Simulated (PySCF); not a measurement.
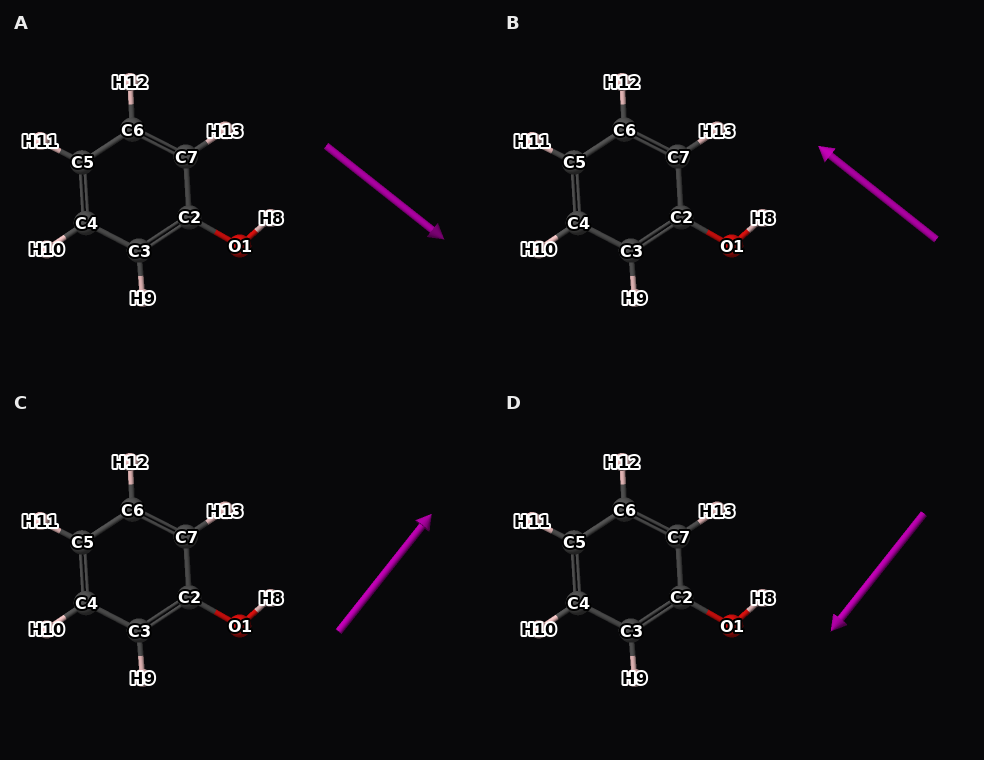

The same molecule four times, each with an arrow. The geometry was computed by an optimisation with PBE0-D3(BJ)/def2-SVP. No frequency run is at hand to confirm it as a minimum. Properties computed with PBE/pcJ-1, gas phase (PySCF 2.14.0).

### Which arrow points along the dipole moment, from the negative to the positive end?

C. The dipole moment is 1.38 D; it points from the side of H10 to the side of H13 (the outermost atoms at the two ends).

Cost: the PBE/pcJ-1 indirect spin-spin coupling run behind this (13 atoms in its input) took 33 s (wall time) on one thread (processor not recorded).
